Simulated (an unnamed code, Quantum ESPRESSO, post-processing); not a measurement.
# Thickness dependence of honeycomb BP, part 5 of 7

Aim: screening, gap and ionisation potential of honeycomb BP against the number of layers.

Quantum ESPRESSO 7.5; plane-wave DFT, PBE, GBRV ultrasoft pseudopotentials; geometry by the unnamed code with PAW datasets.

So far. Step 7 (Band structure, 1 layer: no field): Along this path the valence top lies at K and the conduction bottom at K. Step 13 (Potential by pp.x, 2 layers): The slope in the vacuum is 0.100 eV/Å for an applied 0.10 V/Å, as it should be.

### Step 14. Bands along a path, 2 layers: no field

n2.f0.bands.in reads:

```
&control
  prefix = 'n2.f0.bands'
  outdir = './out'
  pseudo_dir = './pseudo'
  calculation = 'bands'
  tefield = .true.
  dipfield = .true.
/
&system
  ibrav = 0
  nat = 4
  ntyp = 2
  ecutwfc = 40
  ecutrho = 200
  occupations = 'smearing'
  smearing = 'fd'
  degauss = 0.004
  edir = 3
  emaxpos = 0.97
  eopreg = 0.04
  eamp = 0.0
  nbnd = 12
/
&electrons
  conv_thr = 1e-07
  mixing_beta = 0.4
  electron_maxstep = 120
  mixing_mode = 'local-TF'
/
ATOMIC_SPECIES
  P   30.9738  p_pbe_v1.5.uspp.F.UPF
  B   10.8100  b_pbe_v1.4.uspp.F.UPF
CELL_PARAMETERS angstrom
  3.20320979073282 0.00000000000000 -0.00000000000000
  -1.60160489536641 2.77406105242566 0.00000000000000
  -0.00000000000000 0.00000000000000 20.30000000000000
ATOMIC_POSITIONS crystal
  P   0.666666666667 0.333333333333 0.403776331417
  B   0.333333333333 0.666666666667 0.403725481218
  P   0.333333333333 0.666666666667 0.596223575645
  B   0.666666666667 0.333333333333 0.596274611721
K_POINTS crystal_b
4
  0.0000000000 0.0000000000 0.0000000000 12
  0.5000000000 0.0000000000 0.0000000000 12
  0.3333333333 0.3333333333 0.0000000000 12
  0.0000000000 0.0000000000 0.0000000000 1
```

On the command line:

```bash
> cp -r out/n2.f0.save out/n2.f0.bands.save
> cp out/n2.f0.xml out/n2.f0.bands.xml
> OMP_NUM_THREADS=1 mpirun -n 2 pw.x -nk 2 -in n2.f0.bands.in > n2.f0.bands.out
```

Output:

```text
[banner, memory and clock lines left out]
Program PWSCF v.7.5 starts

          URL

     Presently no symmetry can be used with electric field

     Atomic positions and unit cell read from directory:
     ./out/n2.f0.bands.save/

     G-vector sticks info

     bravais-lattice index     =            0
     lattice parameter (alat)  =       6.0532  a.u.
     unit-cell volume          =    1217.2900 (a.u.)^3
     number of atoms/cell      =            4
     number of atomic types    =            2
     number of electrons       =        16.00
     number of Kohn-Sham states=           12
     kinetic-energy cutoff     =      40.0000  Ry
     charge density cutoff     =     200.0000  Ry
     Exchange-correlation=  SLA  PW   PBX  PBC
                           (   1   4   3   4   0   0   0)

     celldm(1)=   6.053189  celldm(2)=   0.000000  celldm(3)=   0.000000
     celldm(4)=   0.000000  celldm(5)=   0.000000  celldm(6)=   0.000000

     crystal axes: (cart. coord. in units of alat)
               a(1) = (   1.000000   0.000000  -0.000000 )
               a(2) = (  -0.500000   0.866025   0.000000 )
               a(3) = (  -0.000000   0.000000   6.337393 )

     reciprocal axes: (cart. coord. in units 2 pi/alat)
               b(1) = (  1.000000  0.577350  0.000000 )
               b(2) = ( -0.000000  1.154701 -0.000000 )
               b(3) = (  0.000000  0.000000  0.157794 )

     PseudoPot. # 1 for P  read from file:
     ./pseudo/p_pbe_v1.5.uspp.F.UPF
     Pseudo is Ultrasoft + core correction, Zval =  5.0
     Generated by new atomic code, or converted to UPF format
     Using radial grid of  903 points,  6 beta functions with:
                l(1) =   0
                l(2) =   0
                l(3) =   1
                l(4) =   1
                l(5) =   2
                l(6) =   2
     Q(r) pseudized with  8 coefficients,  rinner =    1.300   1.300   1.300
                                                       1.300   1.300

     PseudoPot. # 2 for B  read from file:
     ./pseudo/b_pbe_v1.4.uspp.F.UPF
     Pseudo is Ultrasoft + core correction, Zval =  3.0
     Generated by new atomic code, or converted to UPF format
     Using radial grid of  781 points,  4 beta functions with:
                l(1) =   0
                l(2) =   0
                l(3) =   1
                l(4) =   1
     Q(r) pseudized with  8 coefficients,  rinner =    1.100   1.100   1.100

     atomic species   valence    mass     pseudopotential
     P                 5.00    30.97380     P ( 1.00)
     B                 3.00    10.81000     B ( 1.00)

     No symmetry found

   Cartesian axes

     site n.     atom                  positions (alat units)
         1        P      tau(   1) = (   0.5000000   0.2886751   2.5588894  )
         2        B      tau(   2) = (  -0.0000000   0.5773503   2.5585671  )
         3        P      tau(   3) = (  -0.0000000   0.5773503   3.7785032  )
         4        B      tau(   4) = (   0.5000000   0.2886751   3.7788267  )

     number of k points=    37  Fermi-Dirac smearing, width (Ry)=  0.0040
                       cart. coord. in units 2pi/alat
        k(    1) = (   0.0000000   0.0000000   0.0000000), wk =   0.0540541
        k(    2) = (   0.0416667   0.0240563   0.0000000), wk =   0.0540541
        k(    3) = (   0.0833333   0.0481125   0.0000000), wk =   0.0540541
        k(    4) = (   0.1250000   0.0721688   0.0000000), wk =   0.0540541
        k(    5) = (   0.1666667   0.0962250   0.0000000), wk =   0.0540541
        k(    6) = (   0.2083333   0.1202813   0.0000000), wk =   0.0540541
        k(    7) = (   0.2500000   0.1443376   0.0000000), wk =   0.0540541
        k(    8) = (   0.2916667   0.1683938   0.0000000), wk =   0.0540541
        k(    9) = (   0.3333333   0.1924501   0.0000000), wk =   0.0540541
        k(   10) = (   0.3750000   0.2165064   0.0000000), wk =   0.0540541
        k(   11) = (   0.4166667   0.2405626   0.0000000), wk =   0.0540541
        k(   12) = (   0.4583333   0.2646189   0.0000000), wk =   0.0540541
        k(   13) = (   0.5000000   0.2886751   0.0000000), wk =   0.0540541
        k(   14) = (   0.4861111   0.3127314   0.0000000), wk =   0.0540541
        k(   15) = (   0.4722222   0.3367877   0.0000000), wk =   0.0540541
        k(   16) = (   0.4583333   0.3608439   0.0000000), wk =   0.0540541
        k(   17) = (   0.4444444   0.3849002   0.0000000), wk =   0.0540541
        k(   18) = (   0.4305556   0.4089564   0.0000000), wk =   0.0540541
        k(   19) = (   0.4166667   0.4330127   0.0000000), wk =   0.0540541
        k(   20) = (   0.4027778   0.4570690   0.0000000), wk =   0.0540541
        k(   21) = (   0.3888889   0.4811252   0.0000000), wk =   0.0540541
        k(   22) = (   0.3750000   0.5051815   0.0000000), wk =   0.0540541
        k(   23) = (   0.3611111   0.5292377   0.0000000), wk =   0.0540541
        k(   24) = (   0.3472222   0.5532940   0.0000000), wk =   0.0540541
        k(   25) = (   0.3333333   0.5773503   0.0000000), wk =   0.0540541
        k(   26) = (   0.3055556   0.5292377   0.0000000), wk =   0.0540541
        k(   27) = (   0.2777778   0.4811252   0.0000000), wk =   0.0540541
        k(   28) = (   0.2500000   0.4330127   0.0000000), wk =   0.0540541
        k(   29) = (   0.2222222   0.3849002   0.0000000), wk =   0.0540541
        k(   30) = (   0.1944444   0.3367877   0.0000000), wk =   0.0540541
        k(   31) = (   0.1666667   0.2886751   0.0000000), wk =   0.0540541
        k(   32) = (   0.1388889   0.2405626   0.0000000), wk =   0.0540541
        k(   33) = (   0.1111111   0.1924501   0.0000000), wk =   0.0540541
        k(   34) = (   0.0833333   0.1443376   0.0000000), wk =   0.0540541
        k(   35) = (   0.0555556   0.0962250   0.0000000), wk =   0.0540541
        k(   36) = (   0.0277778   0.0481125   0.0000000), wk =   0.0540541
        k(   37) = (   0.0000000   0.0000000   0.0000000), wk =   0.0540541

     Dense  grid:    58271 G-vectors     FFT dimensions: (  27,  27, 180)

     Smooth grid:    41531 G-vectors     FFT dimensions: (  25,  25, 160)

     The potential is recalculated from file :
     ./out/n2.f0.bands.save/charge-density

     negative rho (up, down):  1.510E-04 0.000E+00

     Adding external electric field

     Computed dipole along edir(3) :
        Dipole               -0.0000 Ry au,         -0.0000 Debye
        Dipole field         -0.0000 Ry au,

        Potential amp.        0.0000 Ry
        Total length         36.8270 bohr

     Starting wfcs are   16 randomized atomic wfcs

     Band Structure Calculation
     Davidson diagonalization with overlap
     c_bands:  2 eigenvalues not converged
     c_bands:  1 eigenvalues not converged

     ethr =  6.25E-10,  avg # of iterations = 69.9

     End of band structure calculation

          k = 0.0000 0.0000 0.0000 (  5129 PWs)   bands (ev):

   -15.2825 -15.1595  -6.1172  -5.2051  -3.1719  -3.1719  -3.1392  -3.1392
     2.2219   2.9929   3.1520   3.1520

          k = 0.0417 0.0241 0.0000 (  5139 PWs)   bands (ev):

   -15.2559 -15.1330  -6.0880  -5.1767  -3.3149  -3.2795  -3.2265  -3.1933
     2.2508   3.0097   3.1040   3.1746

          k = 0.0833 0.0481 0.0000 (  5153 PWs)   bands (ev):

   -15.1760 -15.0537  -6.0004  -5.0917  -3.7116  -3.6697  -3.3783  -3.3436
     2.3338   2.9372   3.0063   3.1733

          k = 0.1250 0.0722 0.0000 (  5153 PWs)   bands (ev):

   -15.0435 -14.9221  -5.8550  -4.9509  -4.2908  -4.2412  -3.5984  -3.5618
     2.4449   2.7505   2.8698   3.3201

          k = 0.1667 0.0962 0.0000 (  5179 PWs)   bands (ev):

   -14.8593 -14.7392  -5.6528  -4.9842  -4.9245  -4.7528  -3.8548  -3.8163
     2.4290   2.5537   2.8632   3.5430

          k = 0.2083 0.1203 0.0000 (  5191 PWs)   bands (ev):

   -14.6249 -14.5066  -5.7329  -5.6703  -5.3918  -4.5043  -4.1205  -4.0803
     2.2311   2.3488   3.0892   3.8282

          k = 0.2500 0.1443 0.0000 (  5191 PWs)   bands (ev):

   -14.3429 -14.2269  -6.5035  -6.4335  -5.0819  -4.3758  -4.3342  -4.2039
     2.0107   2.1393   3.3412   3.4169

          k = 0.2917 0.1684 0.0000 (  5196 PWs)   bands (ev):

   -14.0172 -13.9044  -7.2678  -7.1928  -4.7209  -4.6073  -4.5645  -3.8570
     1.8053   1.9440   2.5060   3.1774

          k = 0.3333 0.1925 0.0000 (  5214 PWs)   bands (ev):

   -13.6552 -13.5465  -8.0028  -7.9244  -4.8058  -4.7620  -4.3170  -3.4711
     1.6125   1.7073   1.7797   2.4138

          k = 0.3750 0.2165 0.0000 (  5218 PWs)   bands (ev):

   -13.2702 -13.1676  -8.6843  -8.6047  -4.9651  -4.9206  -3.8830  -3.0609
     0.9344   1.4904   1.6243   1.7102

          k = 0.4167 0.2406 0.0000 (  5208 PWs)   bands (ev):

   -12.8903 -12.7974  -9.2757  -9.1987  -5.0813  -5.0364  -3.4474  -2.6575
     0.2695   1.0579   1.3859   1.5423

          k = 0.4583 0.2646 0.0000 (  5214 PWs)   bands (ev):

   -12.5769 -12.4989  -9.7094  -9.6411  -5.1520  -5.1068  -3.0781  -2.3295
    -0.2312   0.5830   1.3220   1.4802

          k = 0.5000 0.2887 0.0000 (  5208 PWs)   bands (ev):

   -12.4450 -12.3778  -9.8763  -9.8158  -5.1757  -5.1304  -2.9184  -2.1955
    -0.4296   0.3939   1.3007   1.4595

          k = 0.4861 0.3127 0.0000 (  5224 PWs)   bands (ev):

   -12.4376 -12.3706  -9.8700  -9.8096  -5.2283  -5.1818  -2.9085  -2.1864
    -0.4291   0.3920   1.3706   1.5285

          k = 0.4722 0.3368 0.0000 (  5232 PWs)   bands (ev):

   -12.4156 -12.3492  -9.8511  -9.7912  -5.3787  -5.3291  -2.8789  -2.1589
    -0.4282   0.3856   1.5732   1.7286

          k = 0.4583 0.3608 0.0000 (  5220 PWs)   bands (ev):

   -12.3793 -12.3139  -9.8202  -9.7612  -5.6086  -5.5547  -2.8297  -2.1134
    -0.4282   0.3732   1.8899   2.0421

          k = 0.4444 0.3849 0.0000 (  5222 PWs)   bands (ev):

   -12.3295 -12.2655  -9.7781  -9.7203  -5.8951  -5.8363  -2.7610  -2.0505
    -0.4315   0.3525   2.2976   2.4467

          k = 0.4306 0.4090 0.0000 (  5222 PWs)   bands (ev):

   -12.2671 -12.2053  -9.7262  -9.6702  -6.2156  -6.1522  -2.6730  -1.9710
    -0.4411   0.3199   2.7735   2.9202

          k = 0.4167 0.4330 0.0000 (  5218 PWs)   bands (ev):

   -12.1937 -12.1348  -9.6667  -9.6132  -6.5504  -6.4826  -2.5661  -1.8767
    -0.4606   0.2716   3.2966   3.4416

          k = 0.4028 0.4571 0.0000 (  5234 PWs)   bands (ev):

   -12.1118 -12.0569  -9.6030  -9.5530  -6.8814  -6.8097  -2.4408  -1.7708
    -0.4930   0.2031   3.8450   3.9903

          k = 0.3889 0.4811 0.0000 (  5232 PWs)   bands (ev):

   -12.0246 -11.9752  -9.5400  -9.4950  -7.1911  -7.1159  -2.2979  -1.6596
    -0.5384   0.1108   4.3778   4.5409

          k = 0.3750 0.5052 0.0000 (  5254 PWs)   bands (ev):

   -11.9374 -11.8956  -9.4848  -9.4468  -7.4605  -7.3822  -2.1389  -1.5570
    -0.5888  -0.0075   4.5117   5.0028

          k = 0.3611 0.5292 0.0000 (  5250 PWs)   bands (ev):

   -11.8576 -11.8261  -9.4455  -9.4172  -7.6691  -7.5882  -1.9668  -1.4916
    -0.6194  -0.1510   4.3567   5.4473

          k = 0.3472 0.5533 0.0000 (  5240 PWs)   bands (ev):

   -11.7957 -11.7781  -9.4261  -9.4105  -7.7984  -7.7156  -1.7878  -1.5054
    -0.5888  -0.3130   4.2561   5.5786

          k = 0.3333 0.5774 0.0000 (  5220 PWs)   bands (ev):

   -11.7653 -11.7653  -9.4185  -9.4185  -7.8405  -7.7571  -1.6175  -1.6175
    -0.4754  -0.4754   4.2230   5.5616

          k = 0.3056 0.5292 0.0000 (  5250 PWs)   bands (ev):

   -11.8926 -11.8519  -9.3817  -9.3477  -7.7026  -7.6212  -2.0439  -1.5010
    -0.5847  -0.0702   4.3427   5.5904

          k = 0.2778 0.4811 0.0000 (  5248 PWs)   bands (ev):

   -12.2237 -12.1508  -9.1527  -9.0944  -7.3738  -7.2965  -2.5930  -1.8691
    -0.1855   0.4701   4.6524   5.1401

          k = 0.2500 0.4330 0.0000 (  5216 PWs)   bands (ev):

   -12.6713 -12.5798  -8.7334  -8.6640  -6.9379  -6.8650  -3.1740  -2.3894
     0.4274   1.1004   4.5909   4.7549

          k = 0.2222 0.3849 0.0000 (  5202 PWs)   bands (ev):

   -13.1511 -13.0490  -8.1808  -8.1081  -6.4357  -6.3676  -3.7416  -2.9214
     1.1395   1.8043   4.1114   4.2683

          k = 0.1944 0.3368 0.0000 (  5192 PWs)   bands (ev):

   -13.6153 -13.5066  -7.5358  -7.4636  -5.8925  -5.8297  -4.2703  -3.4243
     1.9240   2.5701   3.6722   3.8290

          k = 0.1667 0.2887 0.0000 (  5182 PWs)   bands (ev):

   -14.0393 -13.9261  -6.8244  -6.7550  -5.3309  -5.2738  -4.7447  -3.8791
     2.7632   3.2602   3.4253   3.4667

          k = 0.1389 0.2406 0.0000 (  5188 PWs)   bands (ev):

   -14.4100 -14.2935  -6.0683  -6.0036  -5.1557  -4.7759  -4.7249  -4.2750
     2.9873   3.1742   3.4546   3.6642

          k = 0.1111 0.1925 0.0000 (  5168 PWs)   bands (ev):

   -14.7199 -14.6009  -5.5007  -5.2929  -5.2307  -4.6051  -4.2575  -4.2123
     2.7485   3.0103   3.1542   3.7166

          k = 0.0833 0.1443 0.0000 (  5180 PWs)   bands (ev):

   -14.9644 -14.8435  -5.7680  -4.8671  -4.5335  -4.4819  -3.8090  -3.7691
     2.5423   2.9500   3.0103   3.4217

          k = 0.0556 0.0962 0.0000 (  5166 PWs)   bands (ev):

   -15.1406 -15.0186  -5.9615  -5.0541  -3.8563  -3.8125  -3.4632  -3.4273
     2.3716   2.9833   3.0125   3.2192

          k = 0.0278 0.0481 0.0000 (  5145 PWs)   bands (ev):

   -15.2470 -15.1242  -6.0782  -5.1672  -3.3597  -3.3236  -3.2459  -3.2124
     2.2603   3.0144   3.0958   3.1696

          k = 0.0000 0.0000 0.0000 (  5129 PWs)   bands (ev):

   -15.2825 -15.1595  -6.1172  -5.2051  -3.1719  -3.1719  -3.1392  -3.1392
     2.2219   2.9929   3.1520   3.1520

     XML data file, pseudopotentials, collected wavefunctions

```

Read from the output:

| Property | Result |
| --- | --- |
| dipole along the normal | 0 e·Å |
| valence top, on the run's zero | -1.492 eV |
| conduction bottom, on the run's zero | -0.6194 eV |
| gap by band count | 0.8722 eV |

Band numbers count within the set of bands kept for display. Electronic bands along the path, in eV, zero at the highest filled level of the SCF mesh; v1 is the highest filled band, c1 the lowest empty one:

| point | v4 | v3 | v2 | v1 | c1 | c2 | c3 | c4 |
| --- | --- | --- | --- | --- | --- | --- | --- | --- |
| Γ | -1.55 | -1.55 | -1.52 | -1.52 | 3.84 | 4.61 | 4.77 | 4.77 |
| M | -3.56 | -3.51 | -1.30 | -0.58 | 1.19 | 2.01 | 2.92 | 3.08 |
| K | -6.22 | -6.14 | 0.00 | 0.00 | 1.14 | 1.14 | 5.84 | 7.18 |
| Γ | -1.55 | -1.55 | -1.52 | -1.52 | 3.84 | 4.61 | 4.77 | 4.77 |

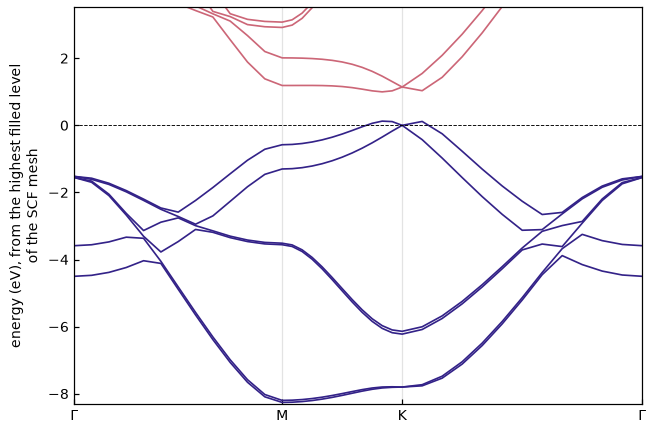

Electronic bands along the path; lines of filled and empty bands in two colours.

Along this path the valence top lies near K and the conduction bottom near K.

### Step 15. Polarisability from the dipole between 0 and 0.1 V/A, 2 layers

This step gave:

```
polarisability a cell      : 4.014 Å³
sheet polarisability 4πα/A : 5.677 Å
```

The change of the potential energy, second field less first by z:

| z (Å) | change of the potential energy, second field less first (eV) |
| --- | --- |
| 0 | -0.365 |
| 2 | -0.531 |
| 4 | -0.331 |
| 6 | -0.135 |
| 8 | -0.0474 |
| 10 | -0.00737 |
| 12 | 0.0451 |
| 14 | 0.110 |
| 16 | 0.302 |
| 18 | 0.502 |
| 20 | 0.145 |

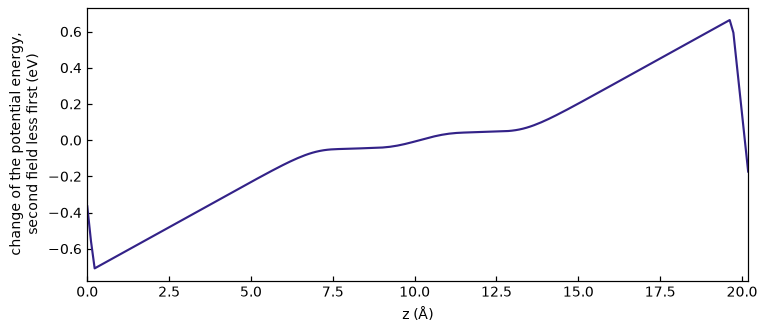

Change of the potential energy, second field less first against z.

[end of part 5 of 7]

[Logs are printed without paths, hosts, clocks, repeated set-up lines and the standing remarks that a program may print on its own settings, such as how far it seeks lower states.]

[Hosts, paths, dates, database ids (printed as entryN), source tags and the programs' standing remarks are cut or masked in the printed files.]

[Maps of the electrostatic potential energy from the unnamed code leave out the sawtooth potential of an applied field or a dipole correction, so their vacuum need not be flat; planar profiles and work functions include it.]
